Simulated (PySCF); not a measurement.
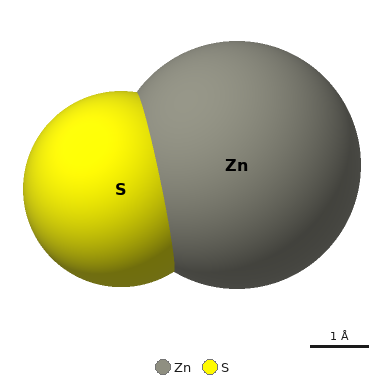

A diatomic species, drawn at its SCS-MP2/6-31G(d,p) bond length. Charge 0, singlet. Program: PySCF 2.14.0; non-relativistic.

Give the equilibrium distance, the harmonic wavenumber and the dissociation energy to ground-configuration atoms with BHandHLYP/6-31G(d,p); CCSD(T)/3-21G; CCSD/6-31G(d,p); MP2/6-31G(d,p); PBEsol/6-31G(d,p); SCS-MP2/6-31G(d,p); r2SCAN/3-21G; r2SCAN/6-31G(d,p).

The species is ZnS.

```
               level  r_e (Å)  ω_e (cm⁻¹)  D_e (eV)
BHandHLYP/6-31G(d,p)    2.049         464      1.31
       CCSD(T)/3-21G    2.144         405      1.44
     CCSD/6-31G(d,p)    2.067         448      1.04
      MP2/6-31G(d,p)    2.043         488      1.47
   PBEsol/6-31G(d,p)    2.009         495      2.59
  SCS-MP2/6-31G(d,p)    2.056         472      1.28
        r2SCAN/3-21G    2.053         467      2.86
   r2SCAN/6-31G(d,p)    2.016         493      2.26
```

The run warned: large T1 diagnostic.
